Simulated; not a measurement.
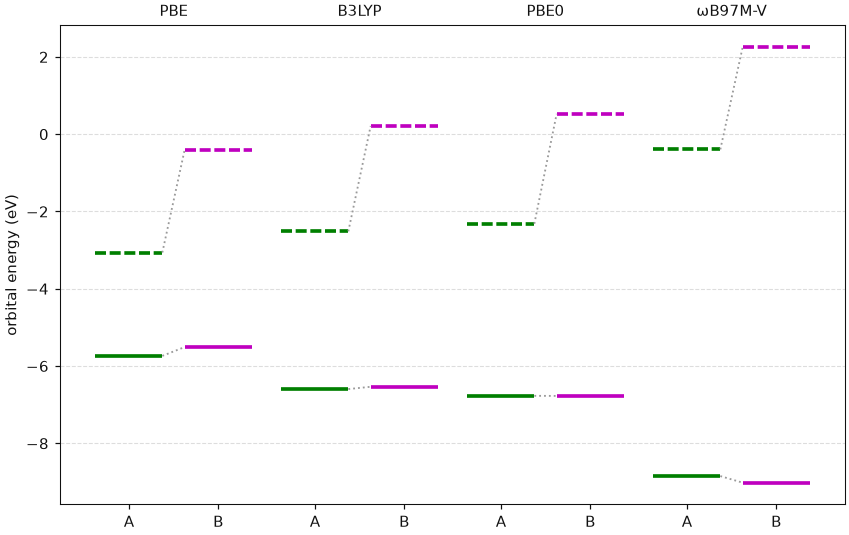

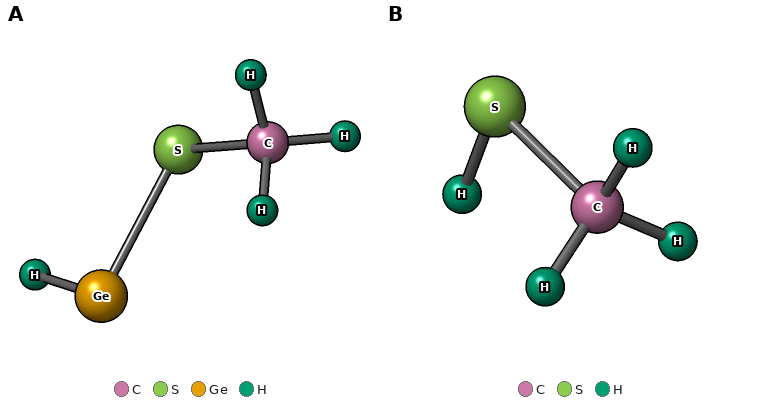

One change: A, CH₄GeS (SMILES C[S][GeH]), becomes B, CH₄S (SMILES CS). GeH on S is replaced by H. HOMO (solid) and LUMO (dashed) computed in def2-TZVPP at PBE0-D4/def2-TZVP geometries, both minima by their frequencies, gas phase. Empty levels above zero depend strongly on the basis.

**What does the change do to HOMO and LUMO?**

PBE: the HOMO rises by 0.23 eV, the LUMO rises by 2.66 eV, and the separation goes from 2.67 to 5.11 eV. B3LYP: the HOMO rises by 0.06 eV, the LUMO rises by 2.73 eV, and the separation goes from 4.08 to 6.75 eV. PBE0: the HOMO hardly moves, the LUMO rises by 2.84 eV, and the separation goes from 4.45 to 7.30 eV. ωB97M-V: the HOMO falls by 0.17 eV, the LUMO rises by 2.65 eV, and the separation goes from 8.45 to 11.27 eV.

**Do the functionals agree on the effect?**

Not on every direction; the HOMO shift lies between −0.17 and 0.23 eV and the LUMO shift between 2.65 and 2.84 eV, while the separations themselves differ by up to 6.2 eV between functionals.
